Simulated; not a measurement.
# AlNi2: properties of a relaxed candidate, part 3 of 3

Aim: for this structure of AlNi2, see whether it has a gap, which orbitals make up the states near it and how charge is shared, tighten the relaxation and test it by its phonons.

DFT PBE, scalar-relativistic, plane waves, PAW. Earlier steps stand in the parts before.

### 4 Changed: hubbard.sites [{species: Ni, l: d, u_eff: 6.0}], hubbard.double_counting fll, mixing.algorithm broyden, mixing.beta 0.3

input.yaml reads:

```yaml
crystal:
  lattice:
    - [3.8448365645, -1.8572903692, 0.0001798044]
    - [3.8448365645, 1.8572903692, 0.0001798044]
    - [-1.1229543941, 0.0, 4.8946298963]
  atoms:
    - { symbol: Al, position: [0.344336586, 0.344336586, 0.1907419957] }
    - { symbol: Al, position: [0.655663414, 0.655663414, 0.8092580043] }
    - { symbol: Ni, position: [0.327773874, 0.327773874, 0.6780973675] }
    - { symbol: Ni, position: [0.672226126, 0.672226126, 0.3219026325] }
    - { symbol: Ni, position: [0.0, 0.0, 0.5] }
    - { symbol: Ni, position: [0.0, 0.0, 0.0] }
basis:
  ecutwfc: 420
kpoints:
  mp_grid: { grid: [12, 12, 8] }
hamiltonian:
  xc: pbe
  hubbard: { sites: [{ species: Ni, l: d, u_eff: 6.0 }], double_counting: fll }
scf:
  occupations: { method: fermi_dirac, width: 0.15 }
  mixing: { algorithm: broyden, beta: 0.3 }
output:
  forces: true
  eigenvalues: true
  stress: true
```

Launch:

```sh
$ dft run input.yaml --threads 4 --pin off --max-ram 8192MiB --backend cpu --events-out ev --progress --plain --runs-dir out
```

What it wrote, cut to the lines that bear on the results:

```text
Warning: RAYON_NUM_THREADS=4 ignored (pool sized by the plan → 4); use --threads N
Al: projections on atomic orbitals take those of the free atom [Ne] 3s2 3p1, of charge +0.00 (hamiltonian.pseudopotentials.projection_atoms); the dataset's partial waves leave at most 3.3e-8 of an orbital's norm unspanned inside its sphere
[...]
  atom   3  Ni    -0.02663954     0.00000000     0.13756139
  atom   4  Ni     0.02663954     0.00000000    -0.13756139
  atom   5  Ni     0.00000000     0.00000000    -0.00000000
  atom   6  Ni    -0.00000000     0.00000000    -0.00000000
[...]
--- Stress (GPa, compression-positive) ---
       -2.009984      -0.000000       0.604578
       -0.000000      -1.338766       0.000000
        0.604578       0.000000      -1.004264
  P = ⅓ Tr σ = -1.4510 GPa (-14.510 kbar)
--- Band table (eV; the first three rows and the last of 320) ---
[...]
Occupation matrices written to <dir>
```

Run time: 25 s. Hardware: 4 threads of Arm Neoverse V2, shared host; peak memory 1.6 GiB.

```tsv
run	ending	energy change	pressure (GPa)	gap (eV)	force (eV/Å)	cycles	time
step 3	converged	0	0.0	0.00	0.00	41	76 s
variant	converged	+1.79 eV/atom (Hubbard term changed: no physical gain or loss)	-1.5	0.00	0.18	15	25 s
```

Changing the Hubbard U, double counting of the Hubbard term and mixing moves the energy by +1.79 eV/atom, and the pressure goes from 0.0 to -1.5 GPa and the largest force goes from 0.00 to 0.18 eV/Å. Mixing only sets the path, so the shift comes from the other change. The U term adds an energy of its own, so the shift says nothing about which run is better.

### 5 Phonons on a q mesh

input.yaml reads:

```yaml
crystal:
  lattice:
    - [3.8448365645, -1.8572903692, 0.0001798044]
    - [3.8448365645, 1.8572903692, 0.0001798044]
    - [-1.1229543941, 0.0, 4.8946298963]
  atoms:
    - { symbol: Al, position: [0.344336586, 0.344336586, 0.1907419957] }
    - { symbol: Al, position: [0.655663414, 0.655663414, 0.8092580043] }
    - { symbol: Ni, position: [0.327773874, 0.327773874, 0.6780973675] }
    - { symbol: Ni, position: [0.672226126, 0.672226126, 0.3219026325] }
    - { symbol: Ni, position: [0.0, 0.0, 0.5] }
    - { symbol: Ni, position: [0.0, 0.0, 0.0] }
basis:
  ecutwfc: 420
kpoints:
  mp_grid: { grid: [12, 12, 8] }
hamiltonian:
  xc: pbe
scf:
  occupations: { method: fermi_dirac, width: 0.15 }
output:
  eigenvalues: true
phonons:
  method: dfpt
  eigenvectors: true
  qmesh: [2, 2, 2]
  temperatures: { t_max: 1000, t_step: 100 }
  qpath:
    path:
      - [[0.0, 0.0, 0.0], [-0.31140629, 0.31140629, 0.0]]
      - [[-0.68859371, -0.31140629, 0.0], [-0.5, -0.5, 0.0], [0.0, 0.0, 0.0], [-0.5, -0.5, 0.5], [-0.70961582, -0.29038418, 0.5]]
      - [[-0.29038418, 0.29038418, 0.5], [0.0, 0.0, 0.5], [0.0, 0.0, 0.0]]
      - [[-0.5, 0.0, 0.5], [0.0, 0.0, 0.0], [-0.5, 0.0, 0.0]]
    npoints: 8
```

Launch:

```sh
$ dft run input.yaml --threads 4 --pin off --max-ram 8192MiB --backend cpu --events-out ev --progress --plain --runs-dir out
```

What it wrote:

```text
Warning: phonons: the dynamical matrix that this run interpolates holds no multipole term above the dipole-dipole one, and a site of this crystal is no centre of inversion, so its interpolated transverse optical and acoustic branches and sound speeds can stay off near Gamma, and the density of states and the thermodynamics with them. What a run solves at a wave vector of phonons.qpoints, Gamma apart, where the deck admits one, is free of this, and under fd what a larger phonons.supercell samples
Warning: RAYON_NUM_THREADS=4 ignored (pool sized by the plan → 4); use --threads N
band count auto-derived: 48 (N_el = 78.0; filled up to band 39; 47 by the electrons, moments and atoms)
[... 9 set-up lines as earlier in the session ...]
Crystal: 6 atoms, lattice volume = 69.906 Å³
Basis set: ecut = 420 eV, 1355 PW (Γ), exchange–correlation on 60×60×72 points (8 copies of the dense FFT grid, shifted against one another)
Bands: 48, of which v1, the nominal top of the filled ones, is band 39 counted from 1 (38 counted from 0)
[... 1 set-up line as earlier in the session ...]
k-points: 320 of 1152
[... 8 set-up lines as earlier in the session ...]
SCF iter   1: F=—  HF=-24437.076914 eV  |F-HF|=—  |Δ(HF+E_count)|=         —  Δρ=8.77e-3  dr2=4.17e-2  ethr=1.77e-3  ⟨swp⟩=5.8  Hψ=57360  notcnv=0  defer=57
preconditioner: auto → Kerker (q_TF=auto, 2.779 Å⁻¹)  [metal: Δε(μ)=0.002 eV  Ē_g=7.145 eV  σ=0.150 eV  W_gap=0.00  n_scr=24 (ndim 8)  ℏωp=30.1 eV  f_vac=0.000  D(μ)=3.40/eV (n_scr^D=24)]
SCF iter   2: F=—  HF=-24437.073581 eV  |F-HF|=—  |Δ(HF+E_count)|=   3.33e-3  Δρ=3.30e-3  dr2=7.10e-3  ethr=5.35e-5  ⟨swp⟩=1.9  Hψ=18943  notcnv=0  defer=63
SCF iter   3: F=—  HF=-24437.072966 eV  |F-HF|=—  |Δ(HF+E_count)|=   6.15e-4  Δρ=5.87e-4  dr2=3.34e-4  ethr=9.11e-6  ⟨swp⟩=1.2  Hψ=15143  notcnv=0  defer=63
SCF iter   4: F=—  HF=-24437.072949 eV  |F-HF|=—  |Δ(HF+E_count)|=   1.68e-5  Δρ=2.03e-4  dr2=2.54e-5  ethr=4.28e-7  ⟨swp⟩=2.4  Hψ=24019  notcnv=0  defer=63
SCF iter   5: F=—  HF=-24437.072952 eV  |F-HF|=—  |Δ(HF+E_count)|=   2.81e-6  Δρ=1.20e-4  dr2=5.66e-6  ethr=3.26e-8  ⟨swp⟩=2.2  Hψ=21575  notcnv=0  defer=63
SCF iter   6: F=—  HF=-24437.072947 eV  |F-HF|=—  |Δ(HF+E_count)|=   4.81e-6  Δρ=3.79e-5  dr2=9.88e-7  ethr=7.26e-9  ⟨swp⟩=2.0  Hψ=23256  notcnv=0  defer=63
SCF iter   7: F=—  HF=-24437.072947 eV  |F-HF|=—  |Δ(HF+E_count)|=   1.10e-7  Δρ=9.71e-6  dr2=6.65e-8  ethr=1.27e-9  ⟨swp⟩=1.1  Hψ=16100  notcnv=0  defer=63
SCF iter   8: F=—  HF=-24437.072947 eV  |F-HF|=—  |Δ(HF+E_count)|=   2.11e-8  Δρ=3.65e-6  dr2=1.01e-8  ethr=8.52e-11  ⟨swp⟩=2.2  Hψ=25028  notcnv=0  defer=63
SCF iter   9: F=—  HF=-24437.072947 eV  |F-HF|=—  |Δ(HF+E_count)|=   1.55e-9  Δρ=1.07e-6  dr2=7.80e-10  ethr=1.29e-11  ⟨swp⟩=1.3  Hψ=15261  notcnv=0  defer=63
SCF iter  10: F=—  HF=-24437.072947 eV  |F-HF|=—  |Δ(HF+E_count)|=  1.13e-10  Δρ=2.62e-7  dr2=3.06e-11  ethr=1.00e-12  ⟨swp⟩=2.0  Hψ=20453  notcnv=0  defer=63
[... 1 line left out ...]
SCF 1 converged in 11 iterations: F = -24437.072947 eV  dr2 = 4.23e-12
Initial density: read from a saved state, or passed on in memory by an earlier SCF of this step, an earlier step, the calling program or the single point that the run made first
[... 2 lines left out ...]
eigensolver tolerance schedule: the retry pair's looser diagonalisation over-reported the residual by 8687386.61 of it (diagonalisation noise at an unbounded share of the residual, at the tolerance the schedule requests for it); recorded, not acted on — ethr = c·dr2/N_el stays at c = 1.0e-1
preconditioner: auto → Kerker (q_TF=auto, 2.779 Å⁻¹)  [metal: Δε(μ)=0.002 eV  Ē_g=7.158 eV  σ=0.150 eV  W_gap=0.00  n_scr=24 (ndim 8)  ℏωp=30.1 eV  f_vac=0.000  D(μ)=3.42/eV (n_scr^D=24)]
SCF iter   2: F=—  HF=-24437.072947 eV  |F-HF|=—  |Δ(HF+E_count)|=   1.71e-6  Δρ=1.18e-7  dr2=5.60e-12  ethr=1.00e-12  ⟨swp⟩=3.2  Hψ=41510  notcnv=0
iter 3 did not close the SCF: its close was put off for the readings that it lacked (scf_convergence_deferred on its scf_iter line)
SCF iter   3: F=-24437.072947 eV  HF=-24437.072947 eV  |F-HF|=7.28e-12  |Δ(HF+E_count)|=  7.28e-12  Δρ=5.47e-8  dr2=1.19e-12  ethr=1.00e-12  ⟨swp⟩=1.0  Hψ=15360  notcnv=0
iter 4 did not close the SCF: its close was put off for the readings that it lacked (scf_convergence_deferred on its scf_iter line)
SCF iter   4: F=-24437.072947 eV  HF=-24437.072947 eV  |F-HF|=7.28e-12  |Δ(HF+E_count)|=  7.28e-12  Δρ=1.21e-8  dr2=1.02e-13  ethr=1.00e-12  ⟨swp⟩=1.0  Hψ=15360  notcnv=0
iter 5 did not close the SCF: its close was put off for the readings that it lacked (scf_convergence_deferred on its scf_iter line)
SCF iter   5: F=-24437.072947 eV  HF=-24437.072947 eV  |F-HF|=0.00e0  |Δ(HF+E_count)|=  7.28e-12  Δρ=5.74e-9  dr2=2.50e-14  ethr=1.00e-12  ⟨swp⟩=1.0  Hψ=15360  notcnv=0
iter 6 did not close the SCF: its close was put off for the readings that it lacked (scf_convergence_deferred on its scf_iter line)
SCF iter   6: F=-24437.072947 eV  HF=-24437.072947 eV  |F-HF|=7.28e-12  |Δ(HF+E_count)|=  7.28e-12  Δρ=3.75e-9  dr2=5.96e-15  ethr=1.00e-12  ⟨swp⟩=1.0  Hψ=15360  notcnv=0
SCF iter   7: F=-24437.072947 eV  HF=-24437.072947 eV  |F-HF|=3.64e-12  |Δ(HF+E_count)|=  3.64e-12  Δρ=7.62e-10  dr2=1.96e-16  ethr=1.00e-12  ⟨swp⟩=1.8  Hψ=32832  notcnv=0
SCF 2 converged in 7 iterations: F = -24437.072947 eV  dr2 = 1.96e-16
phonons: the bands overlap, so this run is a metal and interpolates without the dipole-dipole term. If the crystal is really an insulator or semiconductor, its LO-TO splitting is missing
NSCF: frozen V_eff on 320 k-points
WARN: eigensolver did not converge (k=318): 1 band(s) unlocked after 20 sweeps at ethr=1.98e-12 eV (storage-precision floor; scheduled 1.00e-12 eV) (lowest unlocked band 47, counted from 0; max residual 1.29e-5 eV among the unlocked bands, 1.29e-5 eV over every band; other slots of this pass that fall short are told together in one closing line; warning suppressed until the next SCF loop or pass starts)
NSCF: frozen V_eff on 320 k-points
DFPT response loops at q = (0, 0, 0) (fractional): preconditioner auto → Kerker (q_TF=auto, 2.779 Å⁻¹) (partly filled bands, converged f_vac=0.000); β = 1.00, the filter's whole step (`scf.mixing.beta` (0.50) is not read by the response loops under this deck's `scf.mixing.preconditioner`; to damp them name `kerker` or `kerker_dos`, under which they read `scf.mixing.beta`, and type it under 1.00, their step now; both keys bind the ground state too); Broyden in place of MSR1
NSCF: frozen V_eff on 640 k-points
DFPT response loops at q = (0, 0, -0.5) (fractional): mixed as the last ones told, above
NSCF: frozen V_eff on 1160 k-points
DFPT response loops at q = (0, -0.5, 0) (fractional): mixed as the last ones told, above
NSCF: frozen V_eff on 1160 k-points
DFPT response loops at q = (0, -0.5, -0.5) (fractional): mixed as the last ones told, above
NSCF: frozen V_eff on 640 k-points
DFPT response loops at q = (-0.5, -0.5, 0) (fractional): mixed as the last ones told, above
NSCF: frozen V_eff on 640 k-points
DFPT response loops at q = (-0.5, -0.5, -0.5) (fractional): mixed as the last ones told, above
```

It took 43 min on 4 threads of Arm Neoverse V2, shared host.

It was stopped at the time limit.

### 6 Linear response at Γ

Changes to input.yaml since step 5:

```diff
@@ -25,10 +25 @@
   eigenvectors: true
-  qmesh: [2, 2, 2]
-  temperatures: { t_max: 1000, t_step: 100 }
-  qpath:
-    path:
-      - [[0.0, 0.0, 0.0], [-0.31140629, 0.31140629, 0.0]]
-      - [[-0.68859371, -0.31140629, 0.0], [-0.5, -0.5, 0.0], [0.0, 0.0, 0.0], [-0.5, -0.5, 0.5], [-0.70961582, -0.29038418, 0.5]]
-      - [[-0.29038418, 0.29038418, 0.5], [0.0, 0.0, 0.5], [0.0, 0.0, 0.0]]
-      - [[-0.5, 0.0, 0.5], [0.0, 0.0, 0.0], [-0.5, 0.0, 0.0]]
-    npoints: 8
```

Launch:

```sh
$ dft run input.yaml --threads 4 --pin off --max-ram 8192MiB --backend cpu --events-out ev --progress --plain --runs-dir out
```

What it wrote, cut to the lines that bear on the results:

```text
Warning: RAYON_NUM_THREADS=4 ignored (pool sized by the plan → 4); use --threads N
band count auto-derived: 48 (N_el = 78.0; filled up to band 39; 47 by the electrons, moments and atoms)
zone centre: on kpoints.mp_grid the ground state, and the responses unless they are solved on pairs of k-points, stand on 320 of the mesh's 1152 k-points, reduced under 2 symmetry operations, with k and −k counted as one. Each operation leaves every solved displacement unchanged or reverses it
[...]
  k mesh reduced under 2 symmetry operations, with k and −k counted as one. Each operation leaves every solved displacement unchanged or reverses it
  ASR residual: 6.415e-4 → 0.000e0 eV/Å²; symmetrization residual: 1.761e-5 eV/Å²
  ASR residual per site (eV/Å²): 1.73e-5 1.73e-5 6.42e-4 6.42e-4 5.46e-4 5.17e-4
  Γ frequencies (cm⁻¹): 0.00 0.00 0.00 139.95 167.41 171.36 175.51 185.28 192.98 220.14 240.90 246.91 286.63 310.55 316.35 326.28 328.39 338.41
  non-analytic LO–TO correction: not included (Born effective charges unavailable; polar crystals: no LO–TO splitting at Γ)
```

Run time: 11 min. Hardware: 4 threads of Arm Neoverse V2, shared host; peak memory 3.4 GiB.

The optical modes at Γ, the three translations left out (i: imaginary):

```tsv
cm⁻¹	THz	modes
140	4.20	1
167	5.02	1
171	5.14	1
176	5.26	1
185	5.55	1
193	5.79	1
220	6.60	1
241	7.22	1
247	7.40	1
287	8.59	1
311	9.31	1
316	9.48	1
326	9.78	1
328	9.84	1
338	10.15	1
```

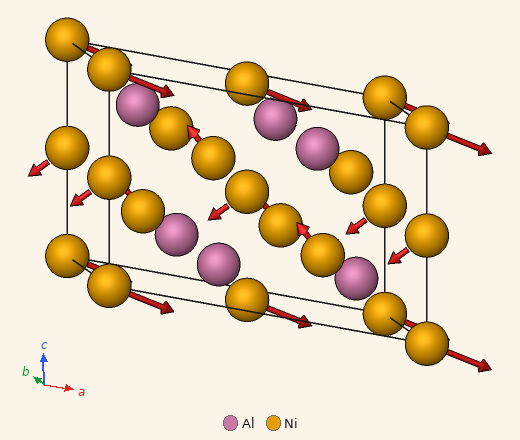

Displacements in the lowest optical mode (140 cm⁻¹), as red arrows in proportion to each atom's move.

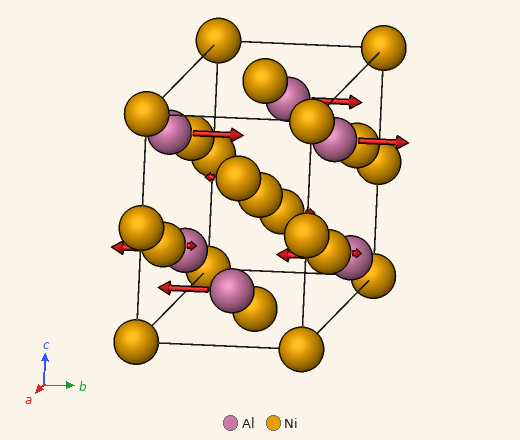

Displacements in the highest mode (338 cm⁻¹), as red arrows in proportion to each atom's move.

### 7 What came out

This closing draws on all 3 parts.

| quantity | value |
| --- | --- |
| gap | none (metal) |
| states at the Fermi level | 2.87 per eV per cell |
| Bader charges | Al +1.74, Ni -1.01 to -0.56 e |
| optical modes at Γ | 140 to 338 cm⁻¹ |

There is no gap at this level. Of the projected weight within 0.25 eV of the Fermi level, the largest part is Ni 3d (79 %). Bader charges go up to 1.7 e. No zone-centre mode is imaginary. That tests stability at Γ alone. The final runs have no spin polarisation, so a magnetic state may lie lower. For a metal these values are sensitive to the k mesh.
